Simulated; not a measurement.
# Molecular dynamics of Si2H6O2 (part 1 of 2)

Si2H6O2, computed with RKS B3LYP/cc-pVDZ.

One setting was made poor on purpose. It belongs to a series of runs on one base structure; here: dynamics from the start. Figures and captions count atoms from 1; the log counts them from 0 in places.

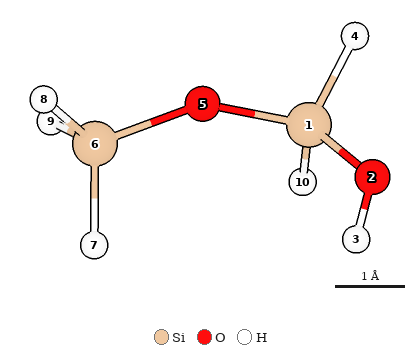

Fig. 1: The starting structure (ball-and-stick view, seen at a tilt; atoms are numbered from 1 in the order of the input).

## Input
```yaml
crystal:
  periodic: [false, false, false]
  atoms:
    - { symbol: Si, position_ang: [0.029473, -0.080647, 0.04006] }
    - { symbol: O, position_ang: [0.113234, -0.057353, 1.717639] }
    - { symbol: H, position_ang: [-0.691485, -0.312935, 2.188701] }
    - { symbol: H, position_ang: [1.417127, 0.187018, -0.410009] }
    - { symbol: O, position_ang: [-0.956525, 1.139764, -0.554448] }
    - { symbol: Si, position_ang: [-2.510023, 1.463677, -1.113177] }
    - { symbol: H, position_ang: [-3.529576, 0.782612, -0.251624] }
    - { symbol: H, position_ang: [-2.716603, 2.940209, -1.059344] }
    - { symbol: H, position_ang: [-2.665869, 0.981275, -2.520148] }
    - { symbol: H, position_ang: [-0.502754, -1.392119, -0.44855] }
basis:
  gaussian: { orbitals: cc-pVDZ }
hamiltonian:
  xc: b3lyp
md:
  timestep: 3.0
  n_steps: 40
  ensemble: nve
  temperature: 500.0
  initial_velocities: maxwell_boltzmann
  seed: 200942
```

Run on 1 thread of Intel Xeon (Granite Rapids), 32 GiB of memory available, shared host.

Launch command:
```bash
dft run input.yaml --threads 1 --pin off --max-ram 2048MiB --backend cpu --events-out ev --progress --plain --runs-dir out
```

## Output
```
Engine: dft, x86_64-unknown-linux-gnu
Functional definition: B3LYP
  parameter a0 = 0.2
  parameter ax = 0.72
  parameter ac = 0.81
  exchange = (1 - a0 - ax)*slater_x + ax*b88_x + a0*exact_x
  correlation = (1 - ac)*vwn_rpa_c + ac*lyp_c
999 factors; integrals over basis functions are off by at most 4.1e-4 eV
mean field evaluation 1: about -19943.2860 eV, gradient 6.7e1 eV
mean field evaluation 2: about -19924.4307 eV, gradient 1.2e2 eV
mean field evaluation 4: about -19950.8604 eV, gradient 6.3e0 eV
mean field evaluation 8: about -19950.9304 eV, gradient 1.0e-2 eV
mean field -19950.93043512 eV, -733.1831702642 hartree, gradient 2.0e-5 eV, S^2 0.000000; 0 other end points of the search recorded, 0 dependent functions left out
the calculation of the forces begins
reference -19950.93071560 eV, -733.1831805719 hartree; 25, 25 occupied and 69, 69 virtual orbitals, 999 factors
md step     0: t =     0.00 fs  T =   500.0 K  F+E_penalty+E_count = -19950.93043512 eV  E_kin = 0.517040 eV  conserved = -19950.41339512 eV  (23 SCF iters)
these checks for a lower state are left out or cut short: starts, cluster_reference, orbital_swaps, neighbouring_geometries, increment
999 factors; integrals over basis functions are off by at most 4.4e-4 eV
mean field evaluation 16: about -19950.5262 eV, gradient 1.0e-1 eV
mean field -19950.54721875 eV, -733.1690873225 hartree, gradient 1.5e-5 eV, S^2 0.000000; 0 other end points of the search recorded, 0 dependent functions left out
[... from here on the field's lines of each further geometry are left out, up to the last ...]
md step     1: t =     3.00 fs  T =   416.9 K  F+E_penalty+E_count = -19950.54721875 eV  E_kin = 0.431152 eV  conserved = -19950.11606725 eV  (27 SCF iters)
md step     2: t =     6.00 fs  T =   221.1 K  F+E_penalty+E_count = -19949.39172436 eV  E_kin = 0.228684 eV  conserved = -19949.16304010 eV  (30 SCF iters)
md step     3: t =     9.00 fs  T =   799.0 K  F+E_penalty+E_count = -19950.31319559 eV  E_kin = 0.826267 eV  conserved = -19949.48692884 eV  (27 SCF iters)
md step     4: t =    12.00 fs  T = 147148.8 K  F+E_penalty+E_count = -19935.02799682 eV  E_kin = 152.163677 eV  conserved = -19782.86431950 eV  (28 SCF iters)
md step     5: t =    15.00 fs  T = 648088.3 K  F+E_penalty+E_count = -19942.99269118 eV  E_kin = 670.175143 eV  conserved = -19272.81754797 eV  (52 SCF iters)
md step     6: t =    18.00 fs  T = 647400.1 K  F+E_penalty+E_count = -19942.45954627 eV  E_kin = 669.463531 eV  conserved = -19272.99601485 eV  (39 SCF iters)
md step     7: t =    21.00 fs  T = 645925.6 K  F+E_penalty+E_count = -19940.75339322 eV  E_kin = 667.938726 eV  conserved = -19272.81466715 eV  (41 SCF iters)
md step     8: t =    24.00 fs  T = 644487.6 K  F+E_penalty+E_count = -19939.21731264 eV  E_kin = 666.451705 eV  conserved = -19272.76560731 eV  (53 SCF iters)
md step     9: t =    27.00 fs  T = 643691.7 K  F+E_penalty+E_count = -19938.47206824 eV  E_kin = 665.628663 eV  conserved = -19272.84340526 eV  (58 SCF iters)
md step    10: t =    30.00 fs  T = 643280.5 K  F+E_penalty+E_count = -19938.19313105 eV  E_kin = 665.203511 eV  conserved = -19272.98961958 eV  (432 SCF iters)
md step    11: t =    33.00 fs  T = 642766.0 K  F+E_penalty+E_count = -19937.56098284 eV  E_kin = 664.671450 eV  conserved = -19272.88953318 eV  (140 SCF iters)
md step    12: t =    36.00 fs  T = 642719.9 K  F+E_penalty+E_count = -19937.50313787 eV  E_kin = 664.623753 eV  conserved = -19272.87938524 eV  (82 SCF iters)
md step    13: t =    39.00 fs  T = 643767.7 K  F+E_penalty+E_count = -19938.70392167 eV  E_kin = 665.707338 eV  conserved = -19272.99658348 eV  (62 SCF iters)
md step    14: t =    42.00 fs  T = 644725.8 K  F+E_penalty+E_count = -19939.65963937 eV  E_kin = 666.698008 eV  conserved = -19272.96163101 eV  (86 SCF iters)
md step    15: t =    45.00 fs  T = 643436.0 K  F+E_penalty+E_count = -19938.17102933 eV  E_kin = 665.364262 eV  conserved = -19272.80676683 eV  (129 SCF iters)
md step    16: t =    48.00 fs  T = 642300.2 K  F+E_penalty+E_count = -19936.94942120 eV  E_kin = 664.189791 eV  conserved = -19272.75963065 eV  (209 SCF iters)
md step    17: t =    51.00 fs  T = 642264.4 K  F+E_penalty+E_count = -19936.90938009 eV  E_kin = 664.152732 eV  conserved = -19272.75664833 eV  (203 SCF iters)
md step    18: t =    54.00 fs  T = 643357.2 K  F+E_penalty+E_count = -19938.08622389 eV  E_kin = 665.282786 eV  conserved = -19272.80343753 eV  (181 SCF iters)
md step    19: t =    57.00 fs  T = 644604.6 K  F+E_penalty+E_count = -19939.59398994 eV  E_kin = 666.572707 eV  conserved = -19273.02128311 eV  (187 SCF iters)
md step    20: t =    60.00 fs  T = 643734.9 K  F+E_penalty+E_count = -19938.77665628 eV  E_kin = 665.673409 eV  conserved = -19273.10324712 eV  (167 SCF iters)
md step    21: t =    63.00 fs  T = 642561.5 K  F+E_penalty+E_count = -19937.43074115 eV  E_kin = 664.460003 eV  conserved = -19272.97073822 eV  (177 SCF iters)
md step    22: t =    66.00 fs  T = 642254.1 K  F+E_penalty+E_count = -19937.09991328 eV  E_kin = 664.142112 eV  conserved = -19272.95780173 eV  (208 SCF iters)
md step    23: t =    69.00 fs  T = 643061.0 K  F+E_penalty+E_count = -19937.97732692 eV  E_kin = 664.976559 eV  conserved = -19273.00076825 eV  (142 SCF iters)
md step    24: t =    72.00 fs  T = 644214.8 K  F+E_penalty+E_count = -19939.36747879 eV  E_kin = 666.169611 eV  conserved = -19273.19786808 eV  (138 SCF iters)
md step    25: t =    75.00 fs  T = 643950.7 K  F+E_penalty+E_count = -19939.13974597 eV  E_kin = 665.896546 eV  conserved = -19273.24320019 eV  (171 SCF iters)
md step    26: t =    78.00 fs  T = 642900.8 K  F+E_penalty+E_count = -19937.88162926 eV  E_kin = 664.810812 eV  conserved = -19273.07081738 eV  (176 SCF iters)
md step    27: t =    81.00 fs  T = 642423.5 K  F+E_penalty+E_count = -19937.36661689 eV  E_kin = 664.317330 eV  conserved = -19273.04928709 eV  (224 SCF iters)
md step    28: t =    84.00 fs  T = 642969.6 K  F+E_penalty+E_count = -19937.96024223 eV  E_kin = 664.881981 eV  conserved = -19273.07826102 eV  (200 SCF iters)
md step    29: t =    87.00 fs  T = 644001.8 K  F+E_penalty+E_count = -19939.20145145 eV  E_kin = 665.949350 eV  conserved = -19273.25210139 eV  (136 SCF iters)
md step    30: t =    90.00 fs  T = 644110.2 K  F+E_penalty+E_count = -19939.29776547 eV  E_kin = 666.061437 eV  conserved = -19273.23632878 eV  (146 SCF iters)
md step    31: t =    93.00 fs  T = 643040.8 K  F+E_penalty+E_count = -19937.99654309 eV  E_kin = 664.955670 eV  conserved = -19273.04087302 eV  (115 SCF iters)
md step    32: t =    96.00 fs  T = 642438.1 K  F+E_penalty+E_count = -19937.35008727 eV  E_kin = 664.332361 eV  conserved = -19273.01772659 eV  (226 SCF iters)
md step    33: t =    99.00 fs  T = 642855.5 K  F+E_penalty+E_count = -19937.79672634 eV  E_kin = 664.763986 eV  conserved = -19273.03274051 eV  (209 SCF iters)
md step    34: t =   102.00 fs  T = 643939.5 K  F+E_penalty+E_count = -19939.07388386 eV  E_kin = 665.884910 eV  conserved = -19273.18897401 eV  (166 SCF iters)
md step    35: t =   105.00 fs  T = 644445.8 K  F+E_penalty+E_count = -19939.51969775 eV  E_kin = 666.408497 eV  conserved = -19273.11120056 eV  (165 SCF iters)
md step    36: t =   108.00 fs  T = 643161.5 K  F+E_penalty+E_count = -19937.95885108 eV  E_kin = 665.080463 eV  conserved = -19272.87838773 eV  (183 SCF iters)
md step    37: t =   111.00 fs  T = 642227.0 K  F+E_penalty+E_count = -19936.96142051 eV  E_kin = 664.114043 eV  conserved = -19272.84737796 eV  (201 SCF iters)
md step    38: t =   114.00 fs  T = 642429.0 K  F+E_penalty+E_count = -19937.17184036 eV  E_kin = 664.322929 eV  conserved = -19272.84891127 eV  (245 SCF iters)
md step    39: t =   117.00 fs  T = 643649.0 K  F+E_penalty+E_count = -19938.53797221 eV  E_kin = 665.584508 eV  conserved = -19272.95346422 eV  (237 SCF iters)
the calculation of the forces begins
reference -19939.61741964 eV, -732.7674246137 hartree; 25, 25 occupied and 69, 69 virtual orbitals, 989 factors
989 factors; integrals over basis functions are off by at most 8.4e-4 eV
mean field evaluation 1056: about -19928.7509 eV, gradient 5.0e0 eV
mean field evaluation 1088: about -19939.6169 eV, gradient 1.2e-4 eV
mean field -19939.61691310 eV, -732.7674059985 hartree, gradient 1.2e-10 eV, S^2 0.000000; 3 other end points of the search recorded, 0 dependent functions left out
the calculation of the forces begins
reference -19939.61741964 eV, -732.7674246137 hartree; 25, 25 occupied and 69, 69 virtual orbitals, 989 factors
md step    40: t =   120.00 fs  T = 644707.6 K  F+E_penalty+E_count = -19939.61691310 eV  E_kin = 666.679208 eV  conserved = -19272.93770513 eV  (229 SCF iters)
```

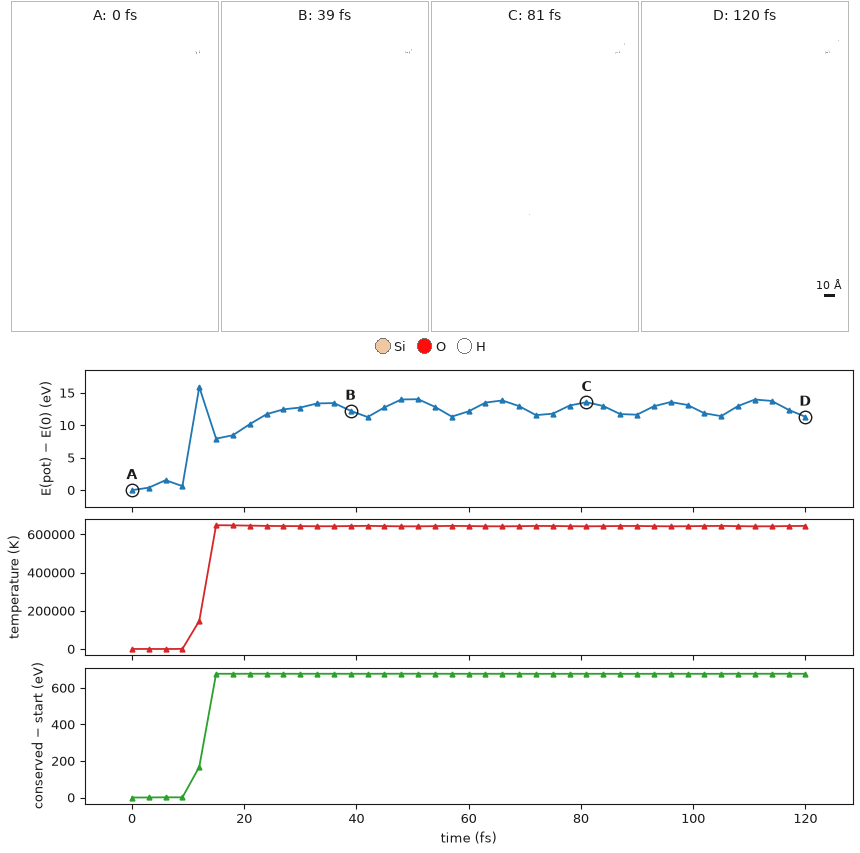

Fig. 2: Frames of the molecular dynamics (ball-and-stick, seen at a tilt) above the curves, on which the letters mark them. The trajectory kept here has 41 frames over 120 fs. The temperature starts at 500 K, ranges from 221 to 648088 K and averages 643289 K over the second half. The potential energy ends 11.314 eV above its first value. The conserved quantity stays within 680 eV. After an unweighted best fit of the last frame on the first, the root-mean-square displacement is 113.65 Å, and H3 has moved furthest (339.86 Å).

```
Total energy: -19939.61741964 eV, -732.7674246137 hartree
Atom 0 at     0.798188     0.776186     0.033124 Å, force    -1.228775     0.197901    -1.588455 eV/Å
Atom 1 at    17.071593     7.205446    -7.454436 Å, force     0.014582    -0.565929    -1.629658 eV/Å
Atom 2 at  -317.204514  -138.059281   148.093245 Å, force     0.000006     0.000003    -0.000005 eV/Å
Atom 3 at    17.080813     6.869780    -8.421867 Å, force    -0.014964     0.565771     1.629792 eV/Å
Atom 4 at    -0.871742     0.550688    -0.402368 Å, force     0.295426     0.303253     0.662956 eV/Å
Atom 5 at    -2.274242     1.396832    -0.905565 Å, force    -0.066827     0.030365     0.215261 eV/Å
Atom 6 at    -3.297707     1.508511     0.230555 Å, force     0.642351     0.080824    -0.286703 eV/Å
Atom 7 at    -1.845327     2.740055    -1.447696 Å, force    -0.127741    -0.162267     0.234001 eV/Å
Atom 8 at    -3.015424     0.686857    -1.986171 Å, force     0.208599    -0.226350    -0.101543 eV/Å
Atom 9 at     1.096489     1.503946    -1.394718 Å, force     0.277342    -0.223570     0.864354 eV/Å
Dipole moment:    -7.096591    -3.036181     2.986579 e Å
```

## Trajectory as extended XYZ (Å, eV, eV/Å), 20 of the 41 frames kept, from step=0 to step=40
```
10
Properties=species:S:1:pos:R:3:forces:R:3 step=0 time_fs=0.0 energy=-19950.93043 temperature=500.0
Si    0.0295   -0.0806    0.0401   -0.0086  -0.0033   0.0072
O     0.1132   -0.0574    1.7176    0.0017  -0.0021  -0.0025
H    -0.6915   -0.3129    2.1887    0.0035   0.0009  -0.0015
H     1.4171    0.1870   -0.4100    0.0028   0.0004   0.0003
O    -0.9565    1.1398   -0.5544   -0.0038   0.0050  -0.0024
Si   -2.5100    1.4637   -1.1132    0.0006  -0.0008  -0.0010
H    -3.5296    0.7826   -0.2516    0.0000   0.0004   0.0006
H    -2.7166    2.9402   -1.0593    0.0006  -0.0003   0.0007
H    -2.6659    0.9813   -2.5201    0.0016  -0.0007  -0.0011
H    -0.5028   -1.3921   -0.4486    0.0015   0.0006  -0.0004
10
Properties=species:S:1:pos:R:3:forces:R:3 step=2 time_fs=6.0 energy=-19949.39172 temperature=221.1
Si    0.0511   -0.0890    0.0435    0.0475   0.2512  -1.6624
O     0.0976   -0.0462    1.7207   -3.9489  -1.6539   3.1555
H    -0.9193   -0.4181    2.3585    4.6986   1.6975  -3.3697
H     1.4084    0.2366   -0.7252   -0.9283  -0.3641   1.3652
O    -0.9510    1.1290   -0.5454   -0.4835   0.4414  -0.2426
Si   -2.5211    1.4800   -1.1122    0.9532  -1.0999  -0.2151
H    -3.3989    0.6584   -0.2259   -0.4336   0.4211   0.1128
H    -2.6972    2.9544   -1.1946   -0.1427   0.0242   0.2834
H    -2.7306    0.9123   -2.5028    0.0987   0.1999   0.2126
H    -0.4832   -1.3869   -0.5256    0.1389   0.0825   0.3603
10
Properties=species:S:1:pos:R:3:forces:R:3 step=4 time_fs=12.0 energy=-19935.02800 temperature=147148.8
Si    0.0705   -0.0940    0.0324   -2.9333   0.4207   1.2952
O     0.0489   -0.0520    1.7507  107.0049  45.8082 -51.8967
H    -0.4085   -0.2490    1.9645  -106.6465 -45.9900  50.4731
H     1.2163    0.1979   -0.6679    2.6403   0.4939  -0.4052
O    -0.9552    1.1269   -0.5409   -0.3030   0.2500  -0.2039
Si   -2.5214    1.4841   -1.1126    0.5258  -0.8954   0.7999
H    -3.4039    0.6756   -0.1701   -0.1637   0.6828  -0.1953
H    -2.7201    2.9691   -1.2367   -0.0107  -0.2304   0.3248
H    -2.7660    0.8952   -2.4435    0.0698  -0.0797  -0.4395
H    -0.4333   -1.3806   -0.4908   -0.1836  -0.4599   0.2478
10
Properties=species:S:1:pos:R:3:forces:R:3 step=6 time_fs=18.0 energy=-19942.45955 temperature=647400.1
Si    0.0632   -0.0920    0.0225    2.6977   2.1880   0.2670
O     1.1530    0.4320    1.2359   -2.0002  -1.2926  -1.4716
H   -18.0099   -7.9059   10.0836    0.0024   0.0010  -0.0012
H     1.5940    0.2418   -0.6538   -1.0892  -0.3985   0.2539
O    -0.9660    1.1283   -0.5421    0.5818  -0.9695   0.3634
Si   -2.5151    1.4770   -1.1061   -0.4804  -0.4325  -0.5917
H    -3.4829    0.8946   -0.1549   -0.2539  -0.1567   0.2061
H    -2.7474    2.9320   -1.1767    0.2121   0.3050   0.0123
H    -2.7720    0.8714   -2.4826    0.2375   0.1658   0.4339
H    -0.4236   -1.4890   -0.3739    0.0922   0.5901   0.5279
```

Cost: the B3LYP/cc-pVDZ dynamics run behind this (10 atoms in its input) took 5.2 min of wall time on one thread of Intel Xeon 6975P-C (Granite Rapids). The machine was shared, so the time is rough. The program was a development build.
